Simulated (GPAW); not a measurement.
# Eigenchannels: one Ge atom in a Sb chain

The transmission of one Ge atom in a Sb chain is taken apart here into eigenchannels, independent ways through the junction (PBE in GPAW). They are numbered by size at each energy, so that one number can stand for different waves at different energies. The atoms stand where they were built, without relaxation. Spin–orbit coupling is left out. Both spins are treated alike.

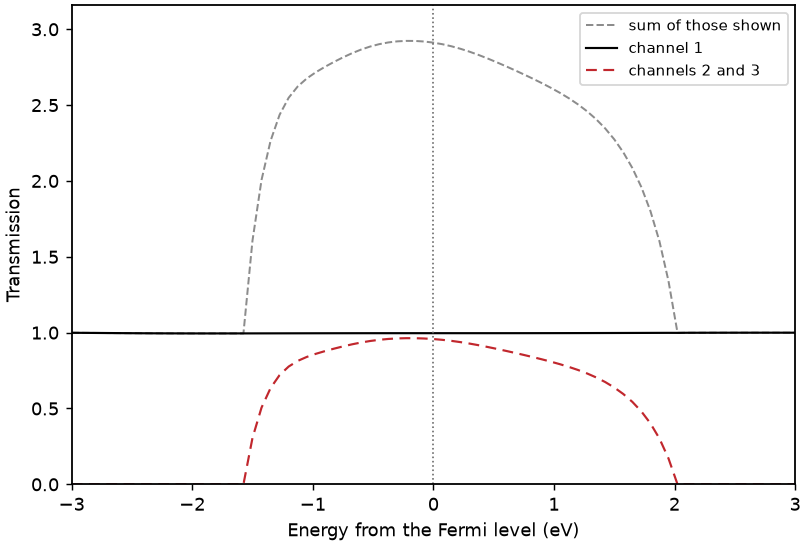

At the Fermi level channel 1, channel 2 and channel 3 pass 1.00, 0.96 and 0.96 of an electron wave for each spin. In this window channel 2 passes more than a tenth only between −1.50 and 1.95 eV. The leads are straight, evenly spaced chains, which a free chain of such atoms needn't be.

Values given without a source come from calculations.

Run time: 36 s on 1 thread of Arm Neoverse N1, shared host (GPAW, transmission, PBE, LCAO, GeSb8, 9 atoms, k-mesh 1×1×3, basis szp(dzp), transverse mesh 1×1).
